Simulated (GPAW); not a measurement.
# Settings that the conductance of H2 in line between two K chains needs, part 3 of 4

Aim: the cheapest settings that leave the conductance of H2 in line between two K chains unchanged.

GPAW 26.7.0; GPAW LCAO, PAW setups; Landauer transmission from Green's functions with principal layers (ASE), zero bias.

So far, conductance (G₀): step 2 (base settings) 0.438; step 4 (k-points along the lead 4) 0.438; step 8 (energies [-2, 2, 0.2] eV) 0.431; step 9 (energies [-2, 2, 0.1] eV) 0.436; step 13 (SCF mesh 1×1×1) 0.442.

## Step 14: Varying the k-points along the junction cell: kz = 6

The input, run.py:

```python
import json
import numpy as np
from ase import Atoms
from ase.transport.calculators import TransportCalculator
from gpaw import GPAW, FermiDirac
from gpaw.lcao.tools import get_lcao_hamiltonian
from scipy.linalg import eigh

# The junction with lead layers at both ends, along the third cell vector
device = Atoms(
    ['K', 'K', 'K', 'K', 'K', 'H', 'H', 'K', 'K', 'K', 'K', 'K'],
    positions=[
        [4.50000, 4.50000, 2.05000],
        [4.50000, 4.50000, 6.15000],
        [4.50000, 4.50000, 10.25000],
        [4.50000, 4.50000, 14.35000],
        [4.50000, 4.50000, 18.45000],
        [4.50000, 4.50000, 20.63580],
        [4.50000, 4.50000, 21.48580],
        [4.50000, 4.50000, 23.67160],
        [4.50000, 4.50000, 27.77160],
        [4.50000, 4.50000, 31.87160],
        [4.50000, 4.50000, 35.97160],
        [4.50000, 4.50000, 40.07160]],
    cell=[[9.0, 0.0, 0.0], [0.0, 9.0, 0.0], [0.0, 0.0, 42.1216]],
    pbc=True)

# One principal layer of the lead: the first 3 atoms of the device
lead = Atoms(
    ['K', 'K', 'K'],
    positions=[
        [4.50000, 4.50000, 2.05000],
        [4.50000, 4.50000, 6.15000],
        [4.50000, 4.50000, 10.25000]],
    cell=[[9.0, 0.0, 0.0], [0.0, 9.0, 0.0], [0.0, 0.0, 12.3]],
    pbc=True)

settings = dict(mode='lcao', basis='szp(dzp)', xc='LDA', h=0.2,
                occupations=FermiDirac(0.1), maxiter=250,
                mixer=dict(beta=0.1, nmaxold=8, weight=100.0),
                convergence=dict(density=0.0001))
energies = np.arange(-2, 2 + 1e-9, 0.05)
eta = 0.0001
n1, n2 = 1, 1
# k and -k transmit alike, so half of the mesh across the current serves
mesh = [(i, j) for i in range(n1) for j in range(n2) if (i, j) <= (-i % n1, -j % n2)]
weights = np.array([1 if (i, j) == (-i % n1, -j % n2) else 2 for i, j in mesh]) / (n1 * n2)

# [... helper functions left out ...]
fermi_lead = ground_state(lead, (1, 1, 9), 'lead.txt')
fermi_device = ground_state(device, (1, 1, 6), 'device.txt')
# [... loop over the mesh left out, but for ...]
        # Shift the lead onto the potential of the device's first layer
        shift = ((H[:, 0, 0] - H0[:, 0, 0]) / S0[0, 0]).real.mean()
# [...]
kT = 8.617333e-5 * 500
bias = [0.1, 0.2, 0.5, 1.0, 1.5, 2.0]
# [... integrals and printing left out ...]
```

On the command line:

```console
$ OMP_NUM_THREADS=1 OPENBLAS_NUM_THREADS=2 python run.py
```

The log of the run:

```text
basis functions: device 118, principal layer 33
Fermi level: lead -1.8850 eV, device -1.8163 eV; lead shifted by 0.0028 eV
largest coupling past the next layer 3.39e-07 eV, largest misfit of the first layer 0.017 eV
  E-E_F (eV)   T (one spin)  [channel counts left out]
    -2.000    8.3865e-12
    -1.950    8.1343e-12
    -1.900    7.8838e-12
    -1.850    7.6348e-12
    -1.800    7.3875e-12
    -1.750    7.1420e-12
    -1.700    6.8984e-12
    -1.650    6.6568e-12
    -1.600    6.4173e-12
    -1.550    6.1801e-12
    -1.500    5.9452e-12
    -1.450    5.7127e-12
    -1.400    5.4829e-12
    -1.350    5.2560e-12
    -1.300    5.0321e-12
    -1.250    4.8115e-12
[...]
1.650    1.1146e-05
     1.700    1.5025e+00
     1.750    1.8157e+00
     1.800    1.9433e+00
     1.850    1.9862e+00
     1.900    1.9909e+00
     1.950    1.9785e+00
     2.000    1.9611e+00
conductance at 500 K: 0.43753 G0 a cell; thermopower 13.03 uV/K
current from the zero-bias T(E) at 0.1 V: 3.3839 uA
current from the zero-bias T(E) at 0.2 V: 6.7322 uA
current from the zero-bias T(E) at 0.5 V: 16.275 uA
current from the zero-bias T(E) at 1.0 V: 29.919 uA
current from the zero-bias T(E) at 1.5 V: 37.331 uA
current from the zero-bias T(E) at 2.0 V: 41.272 uA
```

Wall time 3.5 min (2 threads of Intel Xeon Platinum 8259CL at 2.50GHz (Skylake/Cascade Lake), shared host); peak memory 1.4 GiB.

Numbers from this step:

```yaml
conductance: 0.4375 G₀
thermopower: 13.03 μV/K
largest_misfit_of_the_first_principal_layer: 0.01746 eV
shift_that_aligns_the_lead: 0.002843 eV
transmission_at_the_fermi_level_one_spin: 0.4441
```

One spin. Table of transmission, zone mean by energy, zero at the Fermi level:

```csv
energy (eV),"transmission, zone mean"
-2.0000,8.4e-12
-1.7500,7.1e-12
-1.5000,5.9e-12
-1.2500,4.8e-12
-1.0000,3.8e-12
-0.7500,3.1e-12
-0.5000,0.415
-0.2500,0.478
-0.1500,0.492
0.0000,0.444
0.2500,0.301
0.5000,0.235
0.7500,0.211
1.0000,0.193
1.2500,0.185
1.5000,0.205
1.7500,1.82
2.0000,1.96
```

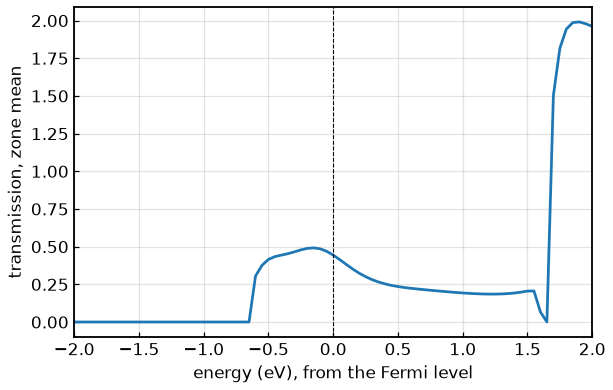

Transmission, zone mean against energy.

Not self-consistent under bias; the bias window is split evenly. The current through one cell, from the zero-bias transmission by bias:

```csv
bias (V),"current through one cell, from the zero-bias transmission (μA)"
0.100,3.38
0.200,6.73
0.500,16.3
1.000,29.9
1.500,37.3
2.000,41.3
```

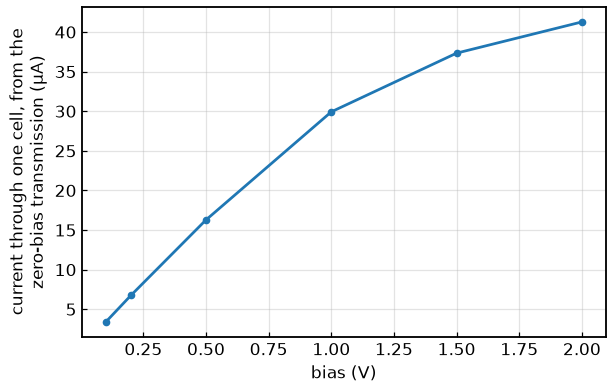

Current through one cell, from the zero-bias transmission, plotted against bias.

The conductance equals that of the base run to 0.2 %.

## Step 15: Convergence in the k-points along the junction cell

The runs and the base run on one axis.

This step: convergence of the conductance (GPAW 26.7.0).

The conductance by k-points along the junction cell:

```csv
k-points along the junction cell,conductance (G₀)
1.00,0.442
2.00,0.438
6.00,0.438
```

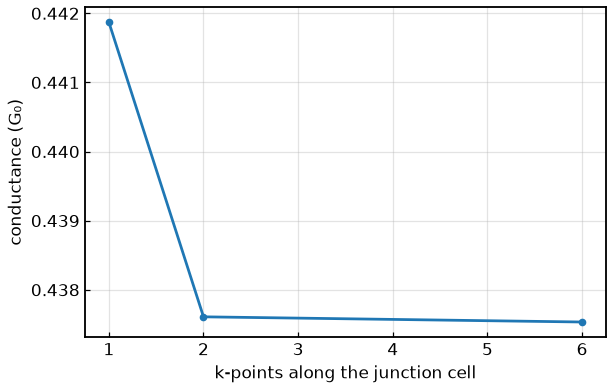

Conductance against k-points along the junction cell.

## Step 16: Varying the lead periods between scatterer and principal layer, 8 atoms: buffer = 0

Lead periods next to the scatterer let its potential die away before the semi-infinite lead is joined.

This step: GPAW LCAO, PAW setups; Landauer transmission from Green's functions with principal layers (ASE), zero bias (GPAW 26.7.0).

System of this step: H2 in line between two K chains. The cell holds 8 atoms: 6 K and 2 H. Its edges and angles: a = 9.000 Å, b = 9.000 Å, c = 25.722 Å, α = 90.0°, β = 90.0°, γ = 90.0°. Regions: left lead, 3 atoms (3 K); channel, 2 atoms (2 H); right lead, 3 atoms (3 K). Vacuum lies along a and b. The structure is stacked along c, and the current runs across the ab planes.

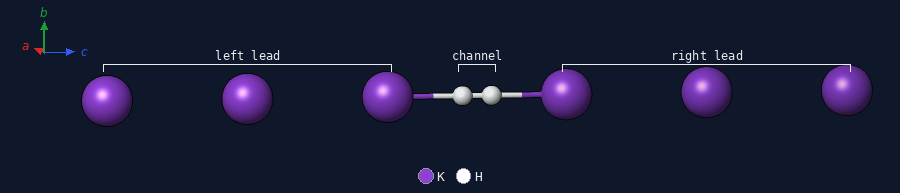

The cell of this step (potassium purple, hydrogen white).

Edit run.py of step 14 so:

```diff
@@ -10,3 +10,3 @@
 device = Atoms(
-    ['K', 'K', 'K', 'K', 'K', 'H', 'H', 'K', 'K', 'K', 'K', 'K'],
+    ['K', 'K', 'K', 'H', 'H', 'K', 'K', 'K'],
     positions=[
@@ -15,12 +15,8 @@
         [4.50000, 4.50000, 10.25000],
-        [4.50000, 4.50000, 14.35000],
-        [4.50000, 4.50000, 18.45000],
-        [4.50000, 4.50000, 20.63580],
-        [4.50000, 4.50000, 21.48580],
-        [4.50000, 4.50000, 23.67160],
-        [4.50000, 4.50000, 27.77160],
-        [4.50000, 4.50000, 31.87160],
-        [4.50000, 4.50000, 35.97160],
-        [4.50000, 4.50000, 40.07160]],
-    cell=[[9.0, 0.0, 0.0], [0.0, 9.0, 0.0], [0.0, 0.0, 42.1216]],
+        [4.50000, 4.50000, 12.43580],
+        [4.50000, 4.50000, 13.28580],
+        [4.50000, 4.50000, 15.47160],
+        [4.50000, 4.50000, 19.57160],
+        [4.50000, 4.50000, 23.67160]],
+    cell=[[9.0, 0.0, 0.0], [0.0, 9.0, 0.0], [0.0, 0.0, 25.7216]],
     pbc=True)
@@ -50,3 +46,3 @@
 fermi_lead = ground_state(lead, (1, 1, 9), 'lead.txt')
-fermi_device = ground_state(device, (1, 1, 6), 'device.txt')
+fermi_device = ground_state(device, (1, 1, 3), 'device.txt')
 # [... loop over the mesh left out, but for ...]
```

The log of the run:

```text
basis functions: device 74, principal layer 33
Fermi level: lead -1.8850 eV, device -1.7688 eV; lead shifted by 0.0004 eV
largest coupling past the next layer 3.39e-07 eV, largest misfit of the first layer 1.099 eV
  E-E_F (eV)   T (one spin)  [channel counts left out]
    -2.000    2.2933e-09
    -1.950    2.2856e-09
    -1.900    2.2779e-09
    -1.850    2.2700e-09
    -1.800    2.2621e-09
    -1.750    2.2540e-09
    -1.700    2.2460e-09
    -1.650    2.2379e-09
    -1.600    2.2298e-09
    -1.550    2.2219e-09
    -1.500    2.2141e-09
    -1.450    2.2065e-09
    -1.400    2.1992e-09
    -1.350    2.1924e-09
    -1.300    2.1862e-09
    -1.250    2.1808e-09
[...]
1.650    8.5959e-05
     1.700    1.5819e+00
     1.750    1.8684e+00
     1.800    1.9576e+00
     1.850    1.9896e+00
     1.900    1.9948e+00
     1.950    1.9824e+00
     2.000    1.9630e+00
conductance at 500 K: 0.43504 G0 a cell; thermopower 12.08 uV/K
current from the zero-bias T(E) at 0.1 V: 3.3672 uA
current from the zero-bias T(E) at 0.2 V: 6.7131 uA
current from the zero-bias T(E) at 0.5 V: 16.404 uA
current from the zero-bias T(E) at 1.0 V: 30.18 uA
current from the zero-bias T(E) at 1.5 V: 37.462 uA
current from the zero-bias T(E) at 2.0 V: 41.231 uA
```

Wall time 89 s (2 threads); peak memory 0.93 GiB.

This step gave:

| Item | Value |
| --- | --- |
| conductance | 0.4350 G₀ |
| thermopower | 12.08 μV/K |
| largest misfit of the first principal layer | 1.099 eV |
| shift that aligns the lead | 3.72e-4 eV |
| basis functions of the junction | 74 |
| transmission at the Fermi level (one spin) | 0.4386 |

One spin. Transmission, zone mean against energy, zero at the Fermi level:

```csv
energy (eV),"transmission, zone mean"
-2.000,2.3e-9
-1.800,2.3e-9
-1.600,2.2e-9
-1.400,2.2e-9
-1.200,2.2e-9
-1.000,2.2e-9
-0.800,2.3e-9
-0.600,0.345
-0.400,0.439
-0.200,0.497
0.000,0.439
0.200,0.337
0.400,0.259
0.600,0.215
0.800,0.195
1.000,0.188
1.200,0.189
1.400,0.200
1.600,0.0365
1.800,1.96
2.000,1.96
```

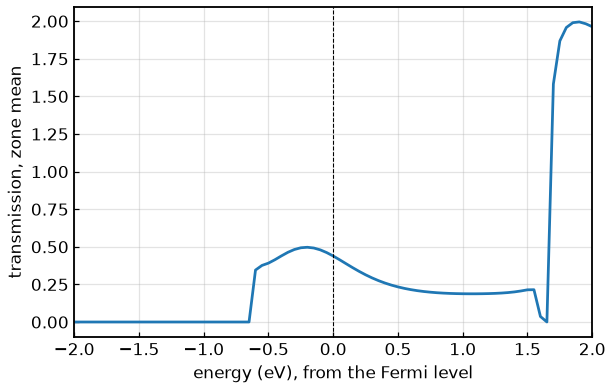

Transmission, zone mean against energy.

Not self-consistent under bias; the bias window is split evenly. Table of current through one cell, from the zero-bias transmission by bias:

```csv
bias (V),"current through one cell, from the zero-bias transmission (μA)"
0.100,3.37
0.200,6.71
0.500,16.4
1.000,30.2
1.500,37.5
2.000,41.2
```

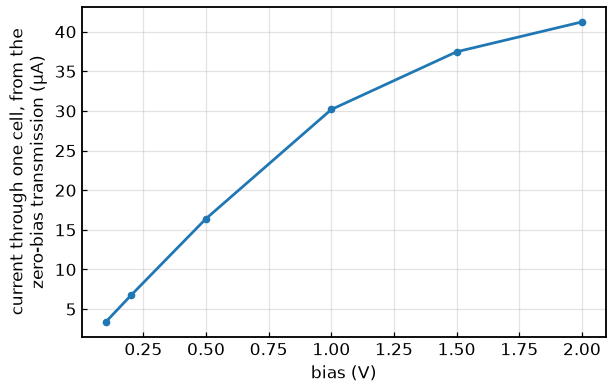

Current through one cell, from the zero-bias transmission, plotted against bias.

The conductance, 0.435 G₀, lies 0.6 % below that of the base run. Couplings past the next layer reach 3.4e-7 eV, small enough to drop; the matrix elements of the cell's first layer differ from the bulk lead's by up to 1.1 eV. That layer keeps its own values in the calculation, and only beyond it is the lead taken as perfect.

## Step 17: Varying the lead periods between scatterer and principal layer, 10 atoms: buffer = 1

System of this step: H2 in line between two K chains. The cell holds 10 atoms: 8 K and 2 H. Cell: a = 9.000 Å, b = 9.000 Å, c = 33.922 Å, α = 90.0°, β = 90.0°, γ = 90.0°. Regions: left lead, 4 atoms (4 K); channel, 2 atoms (2 H); right lead, 4 atoms (4 K). Vacuum lies along a and b. The structure is stacked along c, and the current runs across the ab planes.

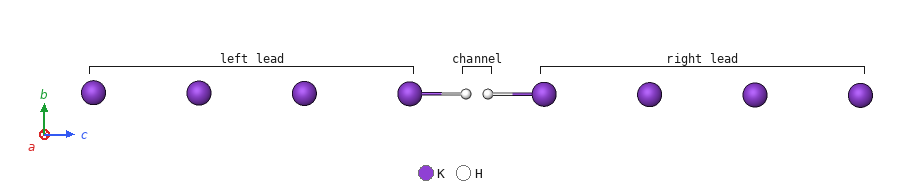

The cell of this step (potassium purple, hydrogen white).

Edit run.py of step 16 so:

```diff
@@ -10,3 +10,3 @@
 device = Atoms(
-    ['K', 'K', 'K', 'H', 'H', 'K', 'K', 'K'],
+    ['K', 'K', 'K', 'K', 'H', 'H', 'K', 'K', 'K', 'K'],
     positions=[
@@ -15,8 +15,10 @@
         [4.50000, 4.50000, 10.25000],
-        [4.50000, 4.50000, 12.43580],
-        [4.50000, 4.50000, 13.28580],
-        [4.50000, 4.50000, 15.47160],
+        [4.50000, 4.50000, 14.35000],
+        [4.50000, 4.50000, 16.53580],
+        [4.50000, 4.50000, 17.38580],
         [4.50000, 4.50000, 19.57160],
-        [4.50000, 4.50000, 23.67160]],
-    cell=[[9.0, 0.0, 0.0], [0.0, 9.0, 0.0], [0.0, 0.0, 25.7216]],
+        [4.50000, 4.50000, 23.67160],
+        [4.50000, 4.50000, 27.77160],
+        [4.50000, 4.50000, 31.87160]],
+    cell=[[9.0, 0.0, 0.0], [0.0, 9.0, 0.0], [0.0, 0.0, 33.9216]],
     pbc=True)
```

The log of the run:

```text
basis functions: device 96, principal layer 33
Fermi level: lead -1.8850 eV, device -1.7990 eV; lead shifted by -0.0029 eV
largest coupling past the next layer 3.39e-07 eV, largest misfit of the first layer 0.062 eV
  E-E_F (eV)   T (one spin)  [channel counts left out]
    -2.000    1.7891e-10
    -1.950    1.7642e-10
    -1.900    1.7391e-10
    -1.850    1.7138e-10
    -1.800    1.6883e-10
    -1.750    1.6626e-10
    -1.700    1.6368e-10
    -1.650    1.6107e-10
    -1.600    1.5846e-10
    -1.550    1.5583e-10
    -1.500    1.5320e-10
    -1.450    1.5056e-10
    -1.400    1.4792e-10
    -1.350    1.4529e-10
    -1.300    1.4268e-10
    -1.250    1.4010e-10
[...]
1.650    1.0333e-01
     1.700    1.4631e+00
     1.750    1.8372e+00
     1.800    1.9520e+00
     1.850    1.9878e+00
     1.900    1.9930e+00
     1.950    1.9809e+00
     2.000    1.9628e+00
conductance at 500 K: 0.43609 G0 a cell; thermopower 12.73 uV/K
current from the zero-bias T(E) at 0.1 V: 3.3737 uA
current from the zero-bias T(E) at 0.2 V: 6.7169 uA
current from the zero-bias T(E) at 0.5 V: 16.287 uA
current from the zero-bias T(E) at 1.0 V: 29.878 uA
current from the zero-bias T(E) at 1.5 V: 37.236 uA
current from the zero-bias T(E) at 2.0 V: 41.196 uA
```

The job ended after 2 min (2 threads; peak memory 1.1 GiB).

This step gave:

```
conductance                                 : 0.4361 G₀
thermopower                                 : 12.73 μV/K
largest misfit of the first principal layer : 0.06191 eV
shift that aligns the lead                  : -0.002949 eV
basis functions of the junction             : 96
transmission at the Fermi level (one spin)  : 0.4415
```

One spin. The transmission, zone mean by energy, zero at the Fermi level:

```csv
energy (eV),"transmission, zone mean"
-2.0000,1.8e-10
-1.7500,1.7e-10
-1.5000,1.5e-10
-1.2500,1.4e-10
-1.0000,1.3e-10
-0.7500,1.3e-10
-0.5000,0.417
-0.2500,0.482
-0.1500,0.492
0.0000,0.441
0.2500,0.304
0.5000,0.232
0.7500,0.209
1.0000,0.196
1.2500,0.185
1.5000,0.194
1.7500,1.84
2.0000,1.96
```

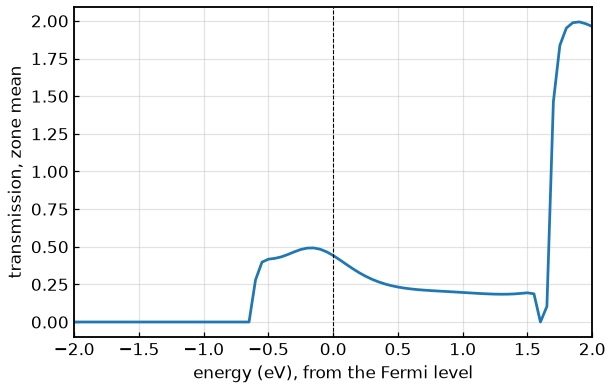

Transmission, zone mean against energy.

Not self-consistent under bias; the bias window is split evenly. Current through one cell, from the zero-bias transmission against bias:

```csv
bias (V),"current through one cell, from the zero-bias transmission (μA)"
0.100,3.37
0.200,6.72
0.500,16.3
1.000,29.9
1.500,37.2
2.000,41.2
```

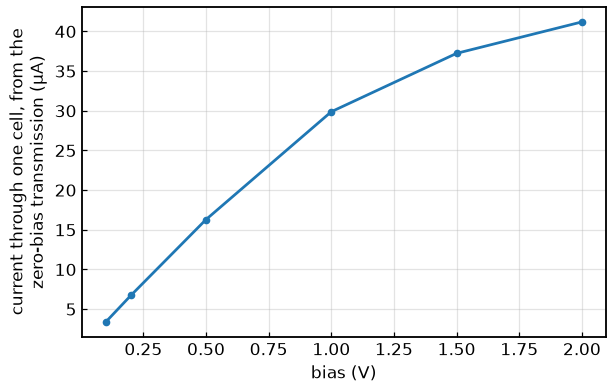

Current through one cell, from the zero-bias transmission against bias.

The conductance, 0.436 G₀, lies 0.3 % below that of the base run. Couplings past the next layer reach 3.4e-7 eV, small enough to drop; the matrix elements of the cell's first layer differ from the bulk lead's by up to 0.062 eV. That layer keeps its own values in the calculation, and only beyond it is the lead taken as perfect.

(Part 3 of 4 ends here.)

[Logs are printed without paths, hosts, clocks, repeated set-up lines and the standing remarks that a program may print on its own settings, such as how far it seeks lower states.]

[Hosts, paths, dates, database ids (printed as entryN), source tags and the programs' standing remarks are cut or masked in the printed files.]
